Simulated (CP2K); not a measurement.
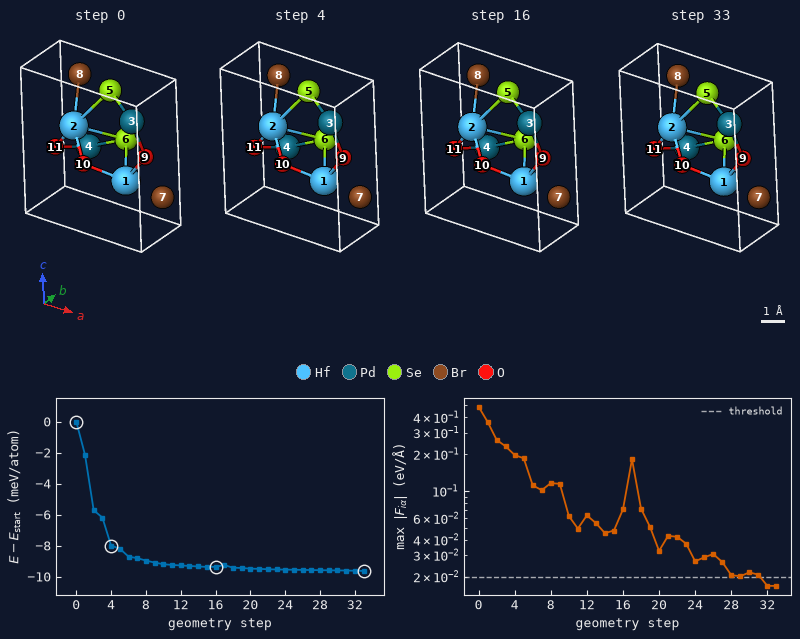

Frames of a relaxation of crystalline Hf₂Pd₂Se₂Br₂O₃ (a generated structure, set up in P1), marked on the history of the run. A ball-and-stick model of the cell of the calculation, seen slightly off an axis.

The run lets cell and atoms move.

The calculation used Kohn-Sham DFT of a periodic cell, PBE with D3(BJ), GTH-PBE with UZH-DZVP basis (CP2K 2026.2). Set-up: k-point mesh 4 × 4 × 3; occupations fermi-dirac; smearing width 0.05 eV; target pressure 0 GPa; optimiser BFGS; no spin polarisation.

### What happens along the run?

The atom that moves furthest relative to the cell is Br7 (0.068 Å roughly along [−1 −1 0]). By element the largest moves are Br 0.068 Å, Se 0.052 Å, O 0.046 Å, Hf 0.014 Å, Pd 0.014 Å. The volume changes by −3.8 %, with a 5.761 → 5.699 Å (−1.1 %), b 5.870 → 5.823 Å (−0.8 %), c 6.872 → 6.765 Å (−1.6 %), α 96.3° → 97.3°, γ 95.1° → 95.4°. Near-neighbour distances that change, for instance: Pd3–Se6 2.926 → 2.796 Å, Hf2–Se5 2.803 → 2.753 Å, Hf1–Se5 2.775 → 2.730 Å, Hf1–Hf2 3.179 → 3.135 Å. Among the angles between lasting bonds that change: Hf2–Br8–Pd3 134.2° → 131.7°, Br8–Pd3–O9 100.7° → 102.9°, Pd3–Br7–Pd4 109.9° → 107.8°. The space group stays P1 (No. 1). Over 33 geometry steps the energy falls by 9.6 meV per atom. The largest force component goes from 0.49 to 0.017 eV/Å. From step 0 to 4: Se6 moves most (0.04 Å), volume −3.1 %, energy −8.0 meV per atom. From step 4 to 16: Br8 moves most (0.04 Å), volume −0.6 %, energy −1.4 meV per atom. From step 16 to 33: Se5 moves most (0.02 Å), volume −0.1 %, energy −0.3 meV per atom.

```csv
step,"E − E(0), meV/atom","largest force component, eV/Å","pressure, GPa","volume, Å³/atom"
0,0.00,0.4883,-2.83,20.365
1,-2.13,0.3668,-2.38,20.295
2,-5.72,0.2615,-0.61,20.022
3,-6.19,0.2315,-0.56,19.990
4,-8.00,0.1966,-0.04,19.737
5,-8.19,0.1850,-0.02,19.712
6,-8.71,0.1112,0.11,19.626
7,-8.80,0.1016,0.14,19.618
8,-8.96,0.1160,0.16,19.614
9,-9.09,0.1144,0.14,19.613
10,-9.20,0.0625,0.07,19.614
11,-9.24,0.0493,0.02,19.617
12,-9.27,0.0632,-0.03,19.619
14,-9.34,0.0453,-0.08,19.622
15,-9.37,0.0476,-0.07,19.622
16,-9.36,0.0708,-0.04,19.619
17,-9.25,0.1816,0.05,19.604
18,-9.42,0.0718,0.00,19.612
20,-9.48,0.0324,0.02,19.604
21,-9.50,0.0430,0.02,19.603
22,-9.52,0.0423,0.01,19.602
23,-9.53,0.0371,0.01,19.602
25,-9.55,0.0287,0.01,19.603
26,-9.56,0.0305,0.02,19.603
27,-9.57,0.0263,0.02,19.603
28,-9.58,0.0205,0.01,19.603
29,-9.59,0.0201,0.00,19.603
31,-9.60,0.0207,-0.01,19.601
32,-9.62,0.0168,0.00,19.599
33,-9.63,0.0168,,19.599
```

Time and hardware: the PBE+D3(BJ) cell relaxation behind this (11 atoms in its input) took 11 min (wall time) on 6 MPI ranks of AMD EPYC 7R43 (Zen 3). The command was `OMP_NUM_THREADS=1 mpirun -n 6 cp2k.psmp -i hf2pd2se2br2o3_vcrelax.inp -o hf2pd2se2br2o3_vcrelax.out`. The host was shared with other jobs.
